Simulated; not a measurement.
# AlN (honeycomb bilayer): band gap by G0W0 on PBE

How far does one-shot GW move the PBE gap of AlN (honeycomb bilayer)?

Program: an electronic-structure code. Level of theory: PBE, then G0W0 on it, plane waves, PAW. Results are calculated unless marked as measured.

### Step 1. The starting structure

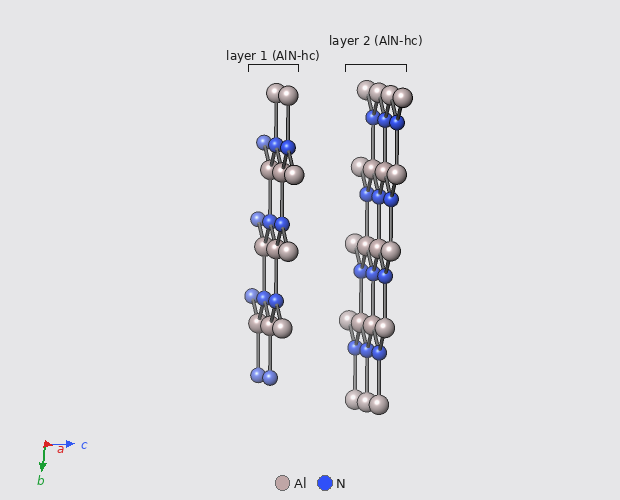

Start, viewed from the side, with the c axis across the page; aluminium light grey, nitrogen blue. 2×3×1 cells are drawn. Some periodic images of atoms are drawn too.

The cell holds 4 atoms: 2 Al and 2 N. Cell: a = 3.119 Å, b = 3.119 Å, c = 30.400 Å, α = 90.0°, β = 90.0°, γ = 120.0°. Regions: layer 1 (AlN-hc), 2 atoms (1 Al and 1 N); layer 2 (AlN-hc), 2 atoms (1 Al and 1 N). Vacuum lies along c.

The structure was relaxed with PBE-D3(BJ). The runs that relaxed it are not among those shown. The Coulomb interaction is cut off across the vacuum.

### Step 2. The PBE band structure

Levels along a band path, at the cheap level, show where the edges lie and whether the meshes to come will hold them.

This step: DFT, PBE, plane waves, PAW; PAW set soft_1.

Input file input.yaml:

```yaml
crystal:
  lattice:
    - [3.1192292217, 0.0, 0.0]
    - [-1.5596146108, 2.7013317462, 0.0]
    - [0.0, 0.0, 30.4]
  atoms:
    - { symbol: Al, position: [0.3333333333, 0.6666666667, 0.4410943221] }
    - { symbol: "N", position: [0.6666666667, 0.3333333333, 0.4407651206] }
    - { symbol: Al, position: [0.3333333333, 0.6666666667, 0.5589056779] }
    - { symbol: "N", position: [0.0, 0.0, 0.5592348794] }
  periodic: [true, true, false]
kpoints:
  mp_grid: { grid: [9, 9, 1] }
  band_path:
    path:
      - [0, 0, 0]
      - [0.5, 0, 0]
      - [0.3333333333333, 0.3333333333333, 0]
      - [0, 0, 0]
    npoints: 10
hamiltonian:
  xc: pbe
  pseudopotentials: { kind: paw, paw: { folder: soft_1 } }
scf:
  occupations: { method: fermi_dirac, width: 0.02 }
  n_extra_bands: 5
output:
  eigenvalues: true
  write_density: true
  write_potential: true
  elf: true
  volumetric_format: npy
```

On the command line:

```console
$ dft run input.yaml --threads 4 --pin off --max-ram 17510MiB --backend cpu --events-out ev --progress --plain --runs-dir out
```

Numbers of over 12 decimals in the logs are rounded to 6 here.

What it wrote:

```text
scf.n_extra_bands = 5 over 8 filled bands (N_el = 16.0): the run solves 13 bands
Engine: dft, aarch64-unknown-linux-gnu
Pseudopotentials: kind: paw
Pseudopotential: Al, paw, valence charge 3, recommended cutoff 420 eV (normal), soft_1/Al.paw
Pseudopotential: N, paw, valence charge 5, recommended cutoff 420 eV (normal), soft_1/N.paw
Functional definition: PBE
  parameter kappa = 0.804
  parameter beta = 0.066725
  exchange = pbe_x(kappa = kappa, mu = beta*pi^2/3)
  correlation = pbe_c(beta = beta)
Crystal: 4 atoms, lattice volume = 256.153 Å³
Basis set: ecut = 420 eV, 4973 PW (Γ)
Bands: 13, of which v1, the nominal top of the filled ones, is band 8 counted from 1 (7 counted from 0)
Symmetry: 12 space group operations
Space group: P-3m1 (ITA 164), of the structure as read, at distance tolerance 6.4e-5 Å
k-points: 12 of 81
Non-local potential: Al, projectors of the file, l = 0: 2, l = 1: 2, l = 2: 1
Non-local potential: N, projectors of the file, l = 0: 2, l = 1: 2, l = 2: 1
PAW form: soft (Blöchl's): semilocal exchange-correlation on the pseudo side does not see the compensation charge
PAW one-centre angular grid: Al, 110 points (default); XC on 64 Gauss nodes
PAW one-centre angular grid: N, 110 points (default); XC on 64 Gauss nodes
Initial density: superposition of atomic densities (neutral atoms: chi_scale 0, normalization atom)
Initial wavefunctions: pseudopotential atomic-orbital guess
Functional: x = pbe(κ = 0.804, μ = 0.219515), c = pbe(β = 0.066725)
SCF iter   1: F=—  HF=-1853.830141 eV  |F-HF|=—  |Δ(HF+E_count)|=         —  Δρ=8.39e-2  dr2=2.46e1  ethr=3.10e-3  ⟨swp⟩=12.3  Hψ=1698  notcnv=0
preconditioner: auto → none  [insulator: Δε(μ)=5.261 eV  Ē_g=14.077 eV  σ=0.020 eV  W_gap=1.00  n_scr=16 (ndim 8)  ℏωp=9.3 eV  f_vac=0.700  D(μ)=0.00/eV (n_scr^D=0)  ε∞_Penn≈1.4]
SCF iter   2: F=—  HF=-1848.290329 eV  |F-HF|=—  |Δ(HF+E_count)|=    5.54e0  Δρ=5.78e-2  dr2=6.59e0  ethr=3.10e-3  ⟨swp⟩=5.8  Hψ=660  notcnv=0  defer=12
SCF iter   3: F=—  HF=-1846.532470 eV  |F-HF|=—  |Δ(HF+E_count)|=    1.76e0  Δρ=1.29e-2  dr2=2.96e-1  ethr=3.10e-3  ⟨swp⟩=3.6  Hψ=484  notcnv=0  defer=12
SCF iter   4: F=—  HF=-1846.480643 eV  |F-HF|=—  |Δ(HF+E_count)|=   5.18e-2  Δρ=3.26e-3  dr2=6.55e-2  ethr=1.85e-3  ⟨swp⟩=5.0  Hψ=455  notcnv=0  defer=12
SCF iter   5: F=—  HF=-1846.464576 eV  |F-HF|=—  |Δ(HF+E_count)|=   1.61e-2  Δρ=1.56e-3  dr2=9.58e-3  ethr=4.10e-4  ⟨swp⟩=4.5  Hψ=330  notcnv=0  defer=12
SCF iter   6: F=—  HF=-1846.462210 eV  |F-HF|=—  |Δ(HF+E_count)|=   2.37e-3  Δρ=5.61e-4  dr2=1.28e-3  ethr=5.99e-5  ⟨swp⟩=3.4  Hψ=298  notcnv=0  defer=12
SCF iter   7: F=—  HF=-1846.461797 eV  |F-HF|=—  |Δ(HF+E_count)|=   4.13e-4  Δρ=5.00e-5  dr2=2.10e-5  ethr=8.03e-6  ⟨swp⟩=3.7  Hψ=308  notcnv=0  defer=12
SCF iter   8: F=—  HF=-1846.461795 eV  |F-HF|=—  |Δ(HF+E_count)|=   2.69e-6  Δρ=2.03e-5  dr2=2.42e-6  ethr=1.31e-7  ⟨swp⟩=3.2  Hψ=324  notcnv=0  defer=12
SCF iter   9: F=—  HF=-1846.461794 eV  |F-HF|=—  |Δ(HF+E_count)|=   4.88e-7  Δρ=4.74e-6  dr2=1.11e-7  ethr=1.51e-8  ⟨swp⟩=2.8  Hψ=245  notcnv=0  defer=12
SCF iter  10: F=-1846.461794 eV  HF=-1846.461794 eV  |F-HF|=1.19e-9  |Δ(HF+E_count)|=   1.67e-8  Δρ=6.68e-7  dr2=1.51e-9  ethr=6.25e-10  ⟨swp⟩=14.1  Hψ=1103  notcnv=0
SCF 1 converged in 10 iterations: F = -1846.461794 eV  dr2 = 1.51e-9
  greatest PAW one-centre occupation: 0.793 electrons in one spin orbital (limit 2), on the N atom at site 3 (counted from 0), in its partial waves of l = 0
NSCF: frozen V_eff on 31 k-points
WARN: The output density's exchange-correlation potential varies sharply where the density is thin. Do not read a vacuum level from v_tot or v_xc, or from such a field of the output density. On a cell that repeats whose density bears no net charge and no dipole along the vacuum's axis use v_es (v_loc + v_h of the components); under efield.dipole_correction with no amplitude use v_es + v_field, which holds any externa [...]
SCF converged after 10 iterations
Free energy (F): -1846.461794 eV
Harris-Foulkes:  -1846.461794 eV  (|F-HF|=1.19e-9)
Internal energy: -1846.461794 eV  (E = F + TS)
E sigma→0 (E₀):  -1846.461794 eV
Fermi energy:    -4.099367 eV
--- Per-component energies (eV) ---
  E_band       = -161.637677
  E_kinetic    = 306.587948
  E_local      = -15605.909532  (includes V_loc(G=0)·N_el)
  E_nonlocal   = 90.426832
  E_hartree    = 7652.467200
  E_xc         = -194.835245
  E_vxc        = -209.360898  (∫ρ·V_xc dr)
  E_paw        = -1195.872029  (= ΣΔE_a)
  E_vpaw       = -48.315863  (= ΣTr[D̂ρ^β])
  E_aug_tail   = 0.001758  (compensation charges beyond the density's cutoff)
  E_ewald      = 7100.671275
  E_smearing   = -0.000000  (= −TS)
  E_closure    = 0.000000  (closes the sum)
  Σ components = -1846.461794   (vs F -1846.461794, Δ=0.00e0)
--- Band table (eV; the first three rows and the last of 12) ---
  k-point 0: bands = [... 4 lower, -6.0870, -6.0870, -6.0751, -6.0751, -2.8487, -1.3557 (-1.3557°), -0.1850 (-0.2067°), 0.2172, ... 1 higher]
  k-point 1: bands = [... 4 lower, -6.7331, -6.6367, -6.1901, -6.1648, -2.3674, -1.0314 (-1.0316°), 0.0290 (0.0127°), 0.5241, ... 1 higher]
  k-point 2: bands = [... 4 lower, -7.4722, -6.4672, -6.4286, -6.3860, -1.4453, -0.3652 (-0.3652°), 0.4083 (0.4066°), 1.3029, ... 1 higher]
  k-point 11: bands = [... 4 lower, -8.9810, -8.9810, -5.3898, -5.3898, -0.5847, 1.5028, 2.3532, 2.9325, ... 1 higher]
  ° read free of the cell's end (the report's vacuum.weakly_bound_levels)
```

Elapsed: 2.2 s, on 4 threads of Arm Neoverse V1, shared host; peak memory 0.48 GiB; 7.9 s of CPU time.

Numbers from this step:

```
filled bands                    : 8
gap                             : 2.513 eV
valence top at                  : k = (0.300, 0.300, 0.000)
conduction bottom at            : Γ
least direct gap                : 3.226 eV
cell height                     : 30.40 Å
thickness between outer atoms   : 3.601 Å
ionisation potential (top face) : 5.362 eV
electron affinity (top face)    : 2.849 eV
```

The gap is indirect, with the least direct gap 0.71 eV higher.

Electronic bands along the path, in eV, zero at the top of the highest nominally filled band; v1 is the highest filled band, c1 the lowest empty one:

```
point     v4     v3     v2     v1    c1    c2    c3    c4
    Γ  -0.73  -0.73  -0.71  -0.71  2.51  4.01  5.18  5.58
    M  -1.48  -1.42  -0.44  -0.23  4.30  5.59  6.24  6.99
    K  -3.62  -3.62  -0.03  -0.03  4.78  6.86  7.71  8.29
    Γ  -0.73  -0.73  -0.71  -0.71  2.51  4.01  5.18  5.58
```

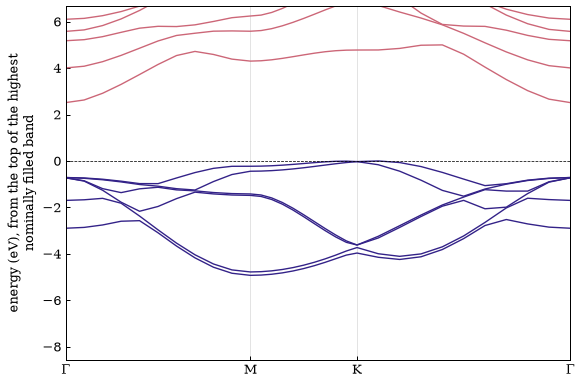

Electronic bands along the path; lines of filled and empty bands in two colours.

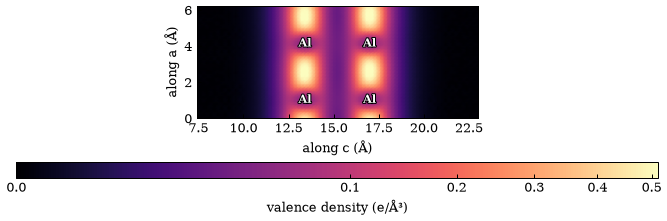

Valence density in the ca plane at fractional y = 0.667, with atoms of Al within 0.2 Å of it. It is the smooth field of the valence electrons, not physical close to the nuclei. The colour scale is stretched toward low values. The far vacuum is left out of the map.

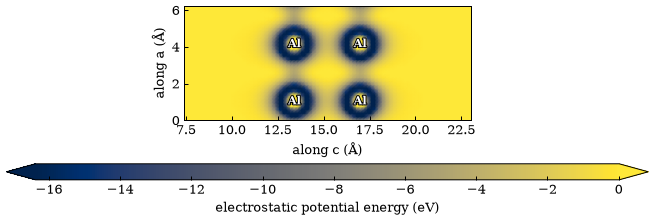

Electrostatic potential energy in the ca plane at fractional y = 0.667, with atoms of Al within 0.2 Å of it. With pseudopotentials it is smooth inside the atoms' cores, unlike the true potential. The far vacuum is left out of the map.

### Step 3. The quasiparticle correction

Now the one-shot GW correction: screening in the RPA, then the self-energy of the levels asked for. This step takes PAW set soft_1 files.

This step: G0W0 on PBE, plane waves, PAW; PAW set soft_1.

input.yaml, the sections that differ from step 2:

```yaml
kpoints:
  mp_grid: { grid: [6, 6, 1] }
scf:
  occupations: { method: fixed }
  convergence: { dr2_threshold: 1.0e-10 }
gw:
  n_empty_bands: 377
  ecut_chi: 75.0
  qp_bands: [v2, c2]
  qp_kpoints: band_edges
  screening: { model: contour_deformation }
# crystal, hamiltonian: as in step 2
# output: removed
```

What it wrote:

```text
[...]
Crystal: 4 atoms, lattice volume = 256.153 Å³
Basis set: ecut = 420 eV, 4973 PW (Γ)
Bands: 12, of which v1, the nominal top of the filled ones, is band 8 counted from 1 (7 counted from 0)
Symmetry: 12 space group operations
[...]
k-points: 7 of 36
[...]
SCF iter   1: F=—  HF=-1853.829744 eV  |F-HF|=—  |Δ(HF+E_count)|=         —  Δρ=8.40e-2  dr2=2.47e1  ethr=3.10e-3  ⟨swp⟩=7.0  Hψ=614  notcnv=0  defer=11
[...]
SCF iter  11: F=-1846.460301 eV  HF=-1846.460301 eV  |F-HF|=1.89e-11  |Δ(HF+E_count)|=  8.80e-11  Δρ=4.00e-8  dr2=7.97e-12  ethr=1.00e-12  ⟨swp⟩=11.6  Hψ=659  notcnv=0
SCF 1 converged in 11 iterations: F = -1846.460301 eV  dr2 = 7.97e-12
[...]
NSCF: frozen V_eff on 7 k-points
G₀W₀ screening: q 1/7
[... further progress lines ...]
SCF converged after 11 iterations
Free energy (F): -1846.460301 eV
[...]
Internal energy: -1846.460301 eV  (E = F + TS)
E sigma→0 (E₀):  -1846.460301 eV
Fermi energy:    -5.388209 eV
[...]
--- Band table (eV; the first three rows and the last of 7) ---
  k-point 0: bands = [... 4 lower, -6.0851, -6.0851, -6.0731, -6.0731, -2.8478, -1.3548 (-1.3549°), -0.1846, 0.2175]
  k-point 1: bands = [... 4 lower, -7.3090, -6.6817, -6.2984, -6.2640, -1.9241, -0.7148 (-0.7149°), 0.2427, 0.8679]
  k-point 2: bands = [... 4 lower, -6.7372, -6.6734, -6.6182, -5.9347, -0.6655, 0.1124, 0.4630, 2.2033]
  k-point 6: bands = [... 4 lower, -8.9793, -8.9793, -5.3882, -5.3882, -0.5838, 1.5037, 2.3543, 2.9333]
  ° read free of the cell's end (the report's vacuum.weakly_bound_levels)
--- G₀W₀: contour deformation, 6 samples at zero and on the imaginary axis and 2 off it, 36 q-points, 377 empty bands' worth ---
  eigenvalues of the whole cell's RPA ε∞ on this k-mesh (on a slab, of 1 + 4πα/V) = 1.1681, 1.7353, 1.7353; static W/v taken at q = 0 is 0.697841
  gw.qp_kpoints: band_edges: 6 of 7 stored k-points solved, in 1 pass; an edge of the gap read off the rows below is read off those points alone
    valence top: of the k-points left out ik 4 came nearest to being solved in a further pass, in band 8 (counted from 1, as in the quasiparticle table): it holds the edge there only if its correction is more favourable than any solved in that band by at least 0.693 eV; those differ by 0.147 eV
    conduction bottom: of the k-points left out ik 4 came nearest to being solved in a further pass, in band 9 (counted from 1, as in the quasiparticle table): it holds the edge there only if its correction is more favourable than any solved in that band by at least 2.084 eV; those differ by 0.177 eV
    ik  band        ε_KS         Σx   Σc(E_QP)       V_xc       Z   E_QP_lin       E_QP  E_QP is
     0     7     -6.0731   -22.1681     3.3601   -17.8368  0.7568    -7.0622    -7.0441  root
     0     8     -6.0731   -22.1681     3.3601   -17.8368  0.7568    -7.0622    -7.0441  root
     0     9     -2.8478    -5.6760    -2.6707    -9.1471  0.8253    -2.0393    -2.0474  root
     0    10     -1.3548    -4.7564    -2.3387    -7.9587  0.8360    -0.4799    -0.4912  root
     1     7     -6.2984   -22.0781     3.4124   -17.6498  0.7549    -7.3348    -7.3142  root
     1     8     -6.2640   -22.1238     3.4043   -17.7128  0.7552    -7.2907    -7.2707  root
     1     9     -1.9241    -5.8085    -2.6624    -9.3217  0.8193    -1.0631    -1.0733  root
     1    10     -0.7148    -4.1837    -2.2143    -7.2239  0.8380     0.1223     0.1111  root
     2     7     -6.6182   -22.0592     3.4880   -17.5054  0.7521    -7.7078    -7.6840  root
     2     8     -5.9347   -18.7590     2.8701   -14.7706  0.7501    -7.0814    -7.0530  root
     2     9     -0.6655    -6.1843    -3.2931   -10.4551  0.7966     0.3290     0.3121  root
     2    10      0.1124    -4.2720    -2.8593    -8.0378  0.8189     1.0340     1.0189  root
     3     7     -5.8030   -18.9305     2.9004   -14.9163  0.7495    -6.9451    -6.9168  root
     3     8     -5.5883   -19.1005     2.8212   -15.2123  0.7519    -6.6797    -6.6553  root
     3     9     -1.0611    -4.8208    -3.3183    -8.9776  0.8077    -0.2114    -0.2227  root
     3    10      0.2256    -4.3578    -3.3397    -8.6313  0.8135     1.1743     1.1594  root
     5     7     -5.9488   -18.4734     2.8524   -14.4766  0.7497    -7.1236    -7.0932  root
     5     8     -5.5152   -19.3234     2.8373   -15.4381  0.7519    -6.5863    -6.5632  root
     5     9     -0.6143    -5.3988    -3.3912    -9.6969  0.7977     0.3070     0.2925  root
     5    10      0.7469    -4.2124    -3.2568    -8.4032  0.8069     1.6987     1.6809  root
     6     7     -5.3882   -19.4870     2.8368   -15.6193  0.7521    -6.4410    -6.4190  root
     6     8     -5.3882   -19.4870     2.8368   -15.6193  0.7521    -6.4410    -6.4190  root
     6     9     -0.5838    -4.5005    -3.5501    -8.8843  0.8001     0.2626     0.2498  root
     6    10      1.5037    -4.2831    -3.6593    -8.9230  0.7862     2.5079     2.4842  root
```

The job ended after 60 s (4 threads; peak memory 1.8 GiB; 3.9 min of CPU time).

Numbers from this step:

| Item | Value |
| --- | --- |
| bands summed | 385 |
| plane waves in the screening matrix | 367 |
| q-points in the mesh | 36 |
| G0W0 gap on the mesh | 4.372 eV |
| k of the valence top | 0.3333, 0.3333, 0 |
| k of the conduction bottom | 0, 0, 0 |
| starting gap on the mesh | 2.540 eV |
| Z at the valence top | 0.7521 |
| Z at the conduction bottom | 0.8253 |
| least direct G0W0 gap on the computed points | 4.997 eV |

The gap on the mesh goes from 2.54 eV to 4.37 eV, a correction of +1.83 eV. Between the two edge states, bare exchange in place of the xc potential would open the gap by 7.34 eV, and correlation takes back 5.51 eV. The start differs from the 2.51 eV found before because this mesh misses an edge.

Limits: finite bands, cutoff and mesh; coarse mesh for a sheet. v1 is the top filled band, c1 the lowest empty one. The levels before and after the correction (eV, zero at the valence-band top of each column):

```
           conduction bottom  valence top
Kohn-Sham               2.54         0.00
     G0W0               4.37         0.00
```

```
                           level  occupation  energy (eV)
Kohn-Sham                Γ v2-v1           2       -0.685
Kohn-Sham                   Γ c1           0        2.540
Kohn-Sham                   Γ c2           0        4.033
Kohn-Sham  (0.333 0.333 0) v2-v1           2        0.000
Kohn-Sham     (0.333 0.333 0) c1           0        4.804
Kohn-Sham     (0.333 0.333 0) c2           0        6.892
     G0W0                Γ v2-v1           2       -0.625
     G0W0                   Γ c1           0        4.372
     G0W0                   Γ c2           0        5.928
     G0W0  (0.333 0.333 0) v2-v1           2        0.000
     G0W0     (0.333 0.333 0) c1           0        6.669
     G0W0     (0.333 0.333 0) c2           0        8.903
```

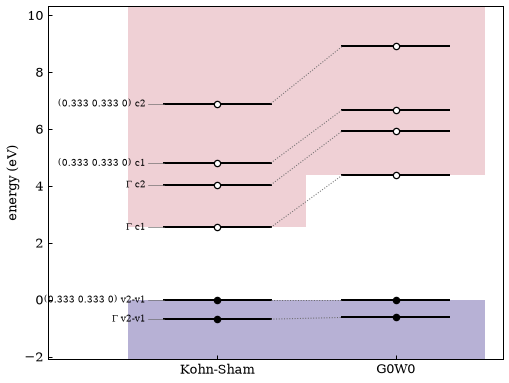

Levels before and after the correction. Shaded: valence and conduction bands. Filled marks are occupied levels, open marks empty ones.

The parts of the quasiparticle energy at the two band edges (eV; QP = start + Σx + Σc − Vxc):

```
 run               edge  start      Σx     Σc     Vxc     Z     QP
G0W0        valence top  -5.39  -19.49   2.84  -15.62  0.75  -6.42
G0W0  conduction bottom  -2.85   -5.68  -2.67   -9.15  0.83  -2.05
```

The mesh misses an edge: the PBE gap is 2.54 eV on it and 2.51 eV over path and its own mesh together. Taking the shift of +1.83 eV as rigid gives 4.34 eV for the zone.

### Step 4. Summary of results

```json
{
  "PBE gap": "2.51 eV, indirect",
  "G0W0 gap on the mesh": "4.37 eV, from k = (0.333, 0.333, 0.000) to k = Γ",
  "G0W0 gap over the zone (rigid shift)": "4.34 eV",
  "GW settings": "6×6×1 mesh, 377 empty bands, screening to 75 eV, PAW set soft_1 files",
  "known limits": "not at the basis limit; coarse mesh for a sheet"
}
```

**Reading.** G0W0 changes the gap by +1.83 eV, from 2.54 eV to 4.37 eV on the mesh: the valence edge shifts by −1.03 eV and the conduction edge by +0.80 eV on the run's own scale; in a sheet such absolute shifts are far from their band limit. Z is 0.75 and 0.83 at the edges, as usual for well-defined quasiparticles. The GW step took 60 s, about 27 times the 2.2 s of the PBE step. The run is at finite bands, cutoff and mesh; with a second rung (160 bands and 41 eV gave 4.15 eV, 385 bands and 75 eV 4.37 eV), a line in one over the bands estimates the limit at 4.53 eV on this mesh. The mesh in the plane is coarse for a sheet; gap and any exciton binding can still move on denser ones.

[Paths, hosts, dates, memory and timing lines, banners, echoed tables and standing remarks are left out of the program output.]

[Logs are printed without paths, hosts, clocks, repeated set-up lines and the standing remarks that a program may print on its own settings, such as how far it seeks lower states.]

[Runs of the session that timed out or met a known fault of the program may be left out.]

[Cells called generated may have been cut or substituted from an entry of the Crystallography Open Database or the Materials Project.]

[Hosts, paths, dates, database ids (printed as entryN), source tags and the programs' standing remarks are cut or masked in the printed files.]
